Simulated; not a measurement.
# Thickness series of a Mo/GaN/Mo junction, part 3 of 7

Wanted: T(E), the conductance and its decay constant for Mo/GaN/Mo. Both electrodes are Mo bcc(001); the barrier is GaN zinc blende(001) (N and N faces). In the first transport cell, after relaxation, the nearest pair of electrode and barrier is Mo–N at 2.35 Å, along the normal, at the lower face and Mo–N at 2.35 Å, along the normal, at the upper one. All share a net of side 3.217 Å, which strains the lower electrode by +2.1 % and the barrier by +0.0 %, against typed lattice constants near PBE's. The first steps treat the bulk electrodes alone.

PBE DFT, plane waves, PAW files (the session's first sound run).

So far. Step 3 (Relaxation): The largest force component on a free atom ends at 0.033 eV/Å. At one or more of this run's solves the program warned of density in the dipole ramp over its bound, where dipole, forces and levels can be off.

## 4. T(E) of the junction

This step: PBE DFT, plane waves, PAW files; ballistic transmission by layer matching between semi-infinite leads.

System of this step: Mo/GaN/Mo. The cell holds 31 atoms: 22 Mo, 5 N and 4 Ga. Its edges and angles: a = 3.217 Å, b = 3.217 Å, c = 56.333 Å, α = 90.0°, β = 90.0°, γ = 90.0°. Regions: left electrode, 11 atoms (11 Mo); barrier, 9 atoms (5 N and 4 Ga); right electrode, 11 atoms (11 Mo). Vacuum lies along c.

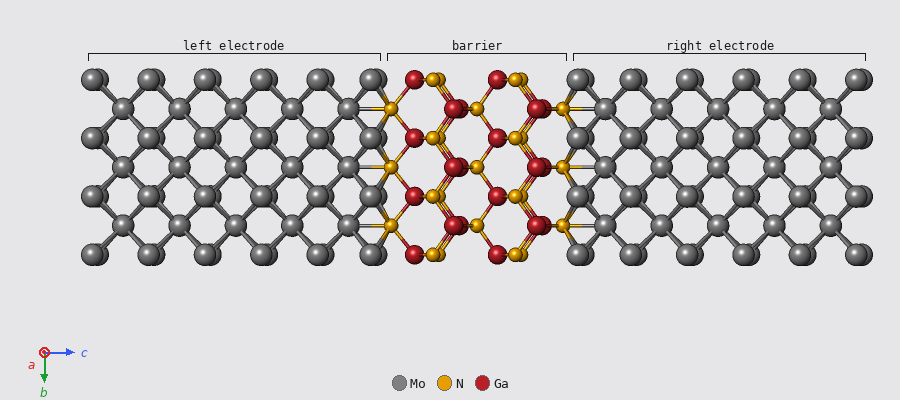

The cell of this step (molybdenum grey, nitrogen orange, gallium red). 1×3×1 cells are drawn. Some periodic images of atoms are drawn too.

The relaxed core is set between ideal electrode layers (this cell holds 9 atomic planes between the electrodes; where that differs from the relaxed slab, whole periods were copied in or cut out without a new relaxation), which the solver continues as semi-infinite leads. A wide energy window on a coarse mesh (10×10) shows where the Fermi level lies against the barrier's bands; the projected density of states shows how far the metals' states reach in.

input.yaml reads:

```yaml
crystal:
  lattice:
    - [3.217, 0.0, 0.0]
    - [0.0, 3.217, 0.0]
    - [0.0, 0.0, 56.3329620583]
  atoms:
    - { symbol: Mo, position: [0.0, 0.0, 0.124261174] }
    - { symbol: Mo, position: [0.5, 0.5, 0.1519820994] }
    - { symbol: Mo, position: [0.0, 0.0, 0.1797030248] }
    - { symbol: Mo, position: [0.5, 0.5, 0.2074239502] }
    - { symbol: Mo, position: [0.0, 0.0, 0.2351448756] }
    - { symbol: Mo, position: [0.5, 0.5, 0.262865801] }
    - { symbol: Mo, position: [0.0, 0.0, 0.2905867264] }
    - { symbol: Mo, position: [0.5, 0.5, 0.3183076518] }
    - { symbol: Mo, position: [0.0, 0.0, 0.3460285772] }
    - { symbol: Mo, position: [0.5, 0.5, 0.3737495026] }
    - { symbol: Mo, position: [0.0, 0.0, 0.3981251508] }
    - { symbol: "N", position: [0.5, 0.5, 0.4155109247] }
    - { symbol: Ga, position: [0.5, 0.0, 0.4386738487] }
    - { symbol: "N", position: [0.0, 0.0, 0.459467772] }
    - { symbol: Ga, position: [0.0, 0.5, 0.4798207843] }
    - { symbol: "N", position: [0.5, 0.5, 0.5000000125] }
    - { symbol: Ga, position: [0.5, 0.0, 0.5201792391] }
    - { symbol: "N", position: [0.0, 0.0, 0.5405322489] }
    - { symbol: Ga, position: [0.0, 0.5, 0.561326169] }
    - { symbol: "N", position: [0.5, 0.5, 0.5844890904] }
    - { symbol: Mo, position: [0.0, 0.0, 0.6018748564] }
    - { symbol: Mo, position: [0.5, 0.5, 0.6262504974] }
    - { symbol: Mo, position: [0.0, 0.0, 0.6539714228] }
    - { symbol: Mo, position: [0.5, 0.5, 0.6816923482] }
    - { symbol: Mo, position: [0.0, 0.0, 0.7094132736] }
    - { symbol: Mo, position: [0.5, 0.5, 0.737134199] }
    - { symbol: Mo, position: [0.0, 0.0, 0.7648551244] }
    - { symbol: Mo, position: [0.5, 0.5, 0.7925760498] }
    - { symbol: Mo, position: [0.0, 0.0, 0.8202969752] }
    - { symbol: Mo, position: [0.5, 0.5, 0.8480179006] }
    - { symbol: Mo, position: [0.0, 0.0, 0.875738826] }
kpoints:
  mp_grid: { grid: [8, 8, 1] }
scf:
  occupations: { method: fermi_dirac, width: 0.1 }
  max_iter: 150
hamiltonian:
  xc: pbe
output:
  transmission:
    kmesh: [10, 10]
    e_range: [-4, 2]
    de: 0.1
    leads: [[4, 5], [25, 26]]
  dos: { projected: true, e_range: [-6, 5], de: 0.05 }
  write_potential: true
  write_density: true
  volumetric_format: npy
  elf: true
```

Command:

```bash
$ dft run input.yaml --threads 8 --pin off --max-ram 24576MiB --backend cpu --events-out ev --progress --plain --runs-dir out
```

Numbers of over 12 decimals in the logs are rounded to 6 here.

Output:

```text
Warning: the atoms were moved onto the symmetric positions of the space group found under crystal.symmetry.tolerance 1.0e-5 (fractional; no operation is sought that the atoms, as they stand in a round, miss by more than twice it, and no atom is moved by as much as it), and the run uses the moved positions. Before a round's move an operation carried an atom to 1.06e-6 Å from where it should land, the largest such dist [...]
[...]
Crystal: 31 atoms, lattice volume = 582.995 Å³
Basis set: ecut = 420 eV, 11397 PW (Γ)
Bands: 231, of which v1, the nominal top of the filled ones, is band 193 counted from 1 (192 counted from 0)
Symmetry: 8 space group operations
[...]
k-points: 15 of 64
[...]
SCF iter   1: F=—  HF=-126079.484286 eV  |F-HF|=—  |Δ(HF+E_count)|=         —  Δρ=9.81e-3  dr2=3.26e1  ethr=1.77e-3  ⟨swp⟩=7.7  Hψ=13909  notcnv=0
[...]
SCF iter   9: F=-126079.340555 eV  HF=-126079.340555 eV  |F-HF|=8.00e-9  |Δ(HF+E_count)|=   6.71e-8  Δρ=2.40e-6  dr2=5.19e-8  ethr=2.60e-11  ⟨swp⟩=5.3  Hψ=11827  notcnv=0
SCF 1 converged in 9 iterations: F = -126079.340555 eV  dr2 = 5.19e-8
[...]
transmission: 221 of 2196 steps passed
transmission: 441 of 2196 steps passed
[...]
transmission: 2196 of 2196 steps passed
WARN: The output density's exchange-correlation potential varies sharply where the density is thin. Do not read a vacuum level from v_tot or v_xc, or from such a field of the output density. On a cell that repeats whose density bears no net charge and no dipole along the vacuum's axis use v_es (v_loc + v_h of the components); under efield.dipole_correction with no amplitude use v_es + v_field, which holds any externa [...]
SCF converged after 9 iterations
Free energy (F): -126079.340555 eV
[...]
Internal energy: -126078.672129 eV  (E = F + TS)
E sigma→0 (E₀):  -126079.006342 eV
Entropy (-TS):   -0.668426 eV (-21.562 meV/atom)
Fermi energy:    13.522854 eV
[...]
--- Band table (eV; the first three rows and the last of 15) ---
  k-point 0: bands = [... 189 lower, 13.0458, 13.0458, 13.0579, 13.0740, 13.0740, 13.0798, 13.0798, 13.0819, ... 34 higher]
  k-point 1: bands = [... 189 lower, 13.0562, 13.2423, 13.2533, 13.2567, 13.3465, 13.3773, 13.4016, 13.5958, ... 34 higher]
  k-point 2: bands = [... 189 lower, 12.9549, 13.2398, 13.2648, 13.2999, 13.3532, 13.6978, 13.7129, 13.8940, ... 34 higher]
  k-point 14: bands = [... 189 lower, 14.2983, 14.3154, 14.3154, 14.7411, 14.8679, 14.8686, 14.9552, 14.9778, ... 34 higher]
--- Transmission ---
  basis      : 89 plane waves across, 61 finite elements along
  points     : 36, standing for a mesh of 10 x 10
  energies   : 61 from -4.000000 to 2.000000 eV about the Fermi level, 0.100000 eV apart; the leads are filled to 0.000000 eV, and channels, transmission and decay are at 0.000000 eV
  crystal 0  : Mo1, at the sites [4, 5], period 1.5616 Å, over 15.62 Å; its Hamiltonian steps by up to 48.4 meV: too much for a lead, lay more layers or, if its atoms are ordered, name the step of that order
    offset         : up to 0.0000 Å between an atom of the period and one for which it stands
    channels       : 1.700000e0 a spin
    conductance    : none, the energies end too early or step too widely for 300 K: set another output.transmission.e_range or a lower de, or, where they end at an eighth of basis.ecutwfc, a higher one
    slowest decay  : 0.0240 /Å at (0.5000, 0.2000)
[...]
channels       : 1.700000e0 a spin
[...]
slowest decay  : 0.0097 /Å at (0.2000, 0.5000)
  junction   : crystal 0 to crystal 1, 14.73 to 41.44 Å
    transmission   : 4.859807e-2 a spin
[...]
```

Elapsed: 2.2 min, on 8 threads of Arm Neoverse V2, shared host; peak memory 5.7 GiB.

This step gave:

* free energy: -126079.3406 eV
* Fermi energy: 13.52 eV
* level to which the leads are filled: 0 eV from the Fermi level
* transmission at the Fermi level (a spin, zone mean): 0.04860
* channels of the lower lead: 1.7
* channels of the upper lead: 1.7
* potential step in the lower lead: 48.4 meV
* potential step in the upper lead: 21.6 meV

One spin. Table of transmission, zone mean by energy, zero at the Fermi level:

```
energy (eV)  transmission, zone mean
    -4.0000                    0.448
    -3.8000                    0.327
    -3.5000                    0.316
    -3.3000                   0.0820
    -3.1000                    0.117
    -3.0000                   0.0832
    -2.8000                   0.0261
    -2.7000                   0.0857
    -2.5000                  0.00956
    -2.3000                  0.00714
    -2.0000                   0.0124
    -1.8000                   0.0248
    -1.5000                  0.00440
    -1.3000                  0.00430
    -1.0000                  0.00639
    -0.8000                  0.00361
    -0.5000                   6.3e-4
    -0.3000                   8.5e-4
     0.0000                   0.0486
     0.2000                   0.0263
     0.5000                   0.0227
     0.7000                   0.0273
     0.9000                   0.0867
     1.0000                   0.0755
     1.2000                   0.0705
     1.5000                    0.153
     1.7000                    0.120
     2.0000                    0.145
```

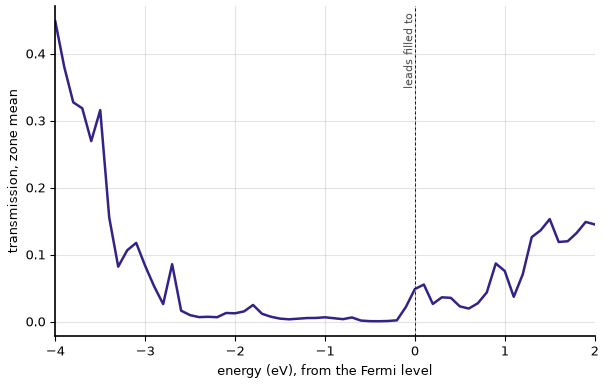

Transmission, zone mean, plotted against energy.

One spin. Open channels, zone mean against energy, zero at the Fermi level:

```
energy (eV)  lower lead  upper lead
    -4.0000        2.17        2.17
    -3.8000        2.01        2.01
    -3.5000        1.61        1.61
    -3.3000        1.19        1.11
    -3.0000        1.87        1.87
    -2.8000        2.45        2.45
    -2.5000        1.97        1.81
    -2.3000        1.95        1.95
    -2.0000        2.11        2.11
    -1.8000        2.95        2.95
    -1.5000        2.83        2.83
    -1.3000        2.56        2.56
    -1.0000        1.94        1.94
    -0.8000         1.7        1.66
    -0.5000        1.42        1.54
    -0.3000        1.62        1.62
     0.0000         1.7         1.7
     0.2000        1.94        1.86
     0.5000        2.34         2.3
     0.7000        2.58        2.58
     1.0000        3.06        3.06
     1.2000         3.1        2.94
     1.5000        2.67        2.75
     1.7000        2.63        2.79
     2.0000        2.26        2.26
```

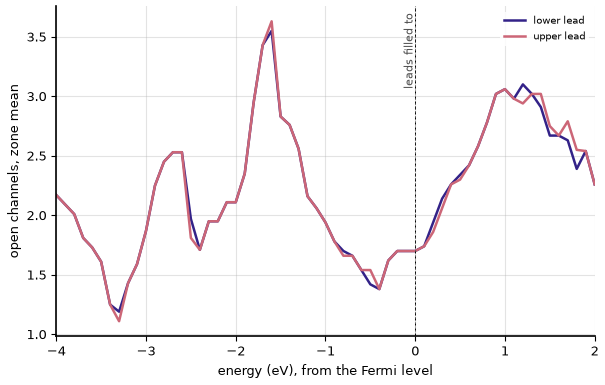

Open channels, zone mean, plotted against energy.

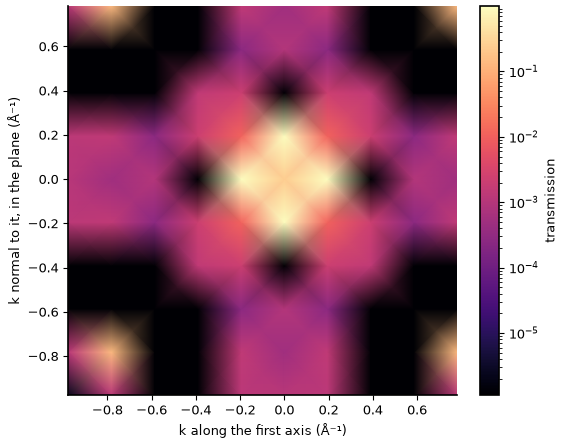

Transmission over k1 and k2. At 0.0000 eV from the Fermi level; zeros and values more than six decades under the largest are shown at that floor.

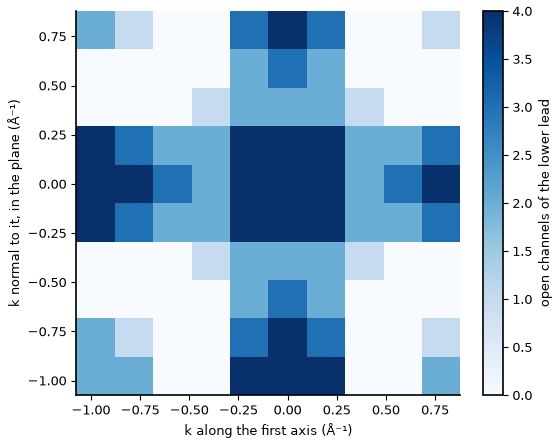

Open channels of the lower lead over k1 and k2. At 0.0000 eV from the Fermi level.

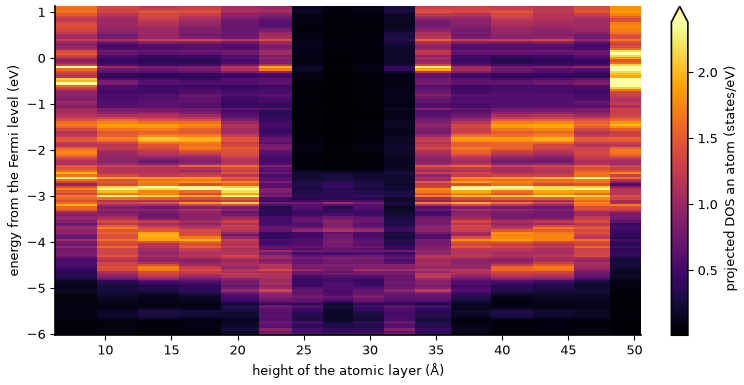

Projected DOS an atom over height of the atomic layer and energy from the Fermi level. Layers: Mo Mo Mo Mo Mo Mo Mo Mo Mo Mo Mo N Ga N Ga N Ga N Ga N Mo Mo Mo Mo Mo Mo Mo Mo Mo Mo Mo; projections on atoms miss part of the total, and the computed bands can run out at the top of the range; a column is the mean of 2 neighbouring layers, the last of those left over.

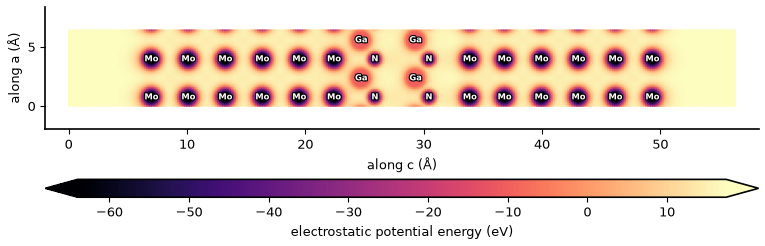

Electrostatic potential energy in the ca plane at fractional y = 0.000, with atoms of Mo and Ga and N within 0.2 Å of it. With pseudopotentials it is smooth inside the atoms' cores, unlike the true potential. The map starts off the cell's origin, so that atoms lie inside it.

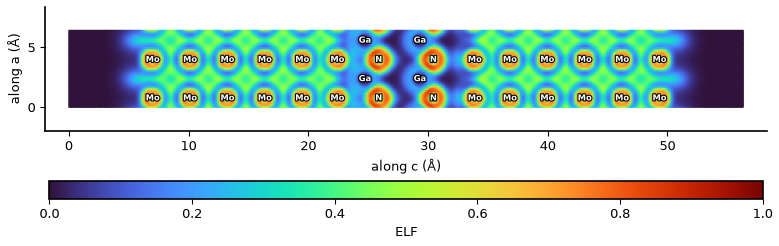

ELF in the ca plane at fractional y = 0.000, with atoms of Mo and Ga and N within 0.2 Å of it. It is the smooth field of the valence electrons, not physical close to the nuclei. The map starts off the cell's origin, so that atoms lie inside it.

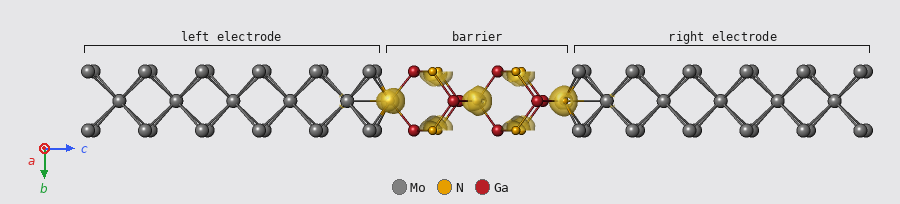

Surface of ELF = 0.77.

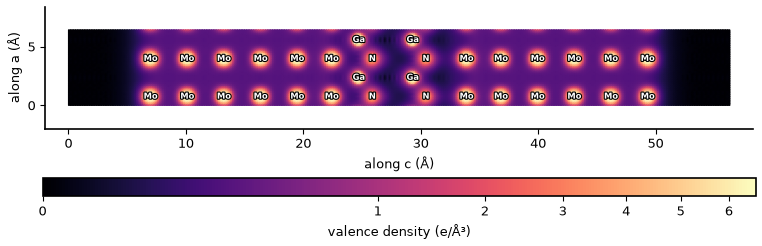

Valence density in the ca plane at fractional y = 0.000, with atoms of Mo and Ga and N within 0.2 Å of it. It is the smooth field of the valence electrons, not physical close to the nuclei. The map starts off the cell's origin, so that atoms lie inside it. The colour scale is stretched toward low values.

At the Fermi level the transmission is 0.049, as a zone mean for one spin on this coarse mesh. At the Fermi level the layers of this cell's barrier hold from 0.020 to 0.30 states an eV and atom. In the worse lead the potential repeats within 48 meV, which the program flags as too much for a lead, so G carries that doubt.

[end of part 3 of 7]

[Logs are printed without paths, hosts, clocks, repeated set-up lines and the standing remarks that a program may print on its own settings, such as how far it seeks lower states.]

[Hosts, paths, dates, database ids (printed as entryN), source tags and the programs' standing remarks are cut or masked in the printed files.]
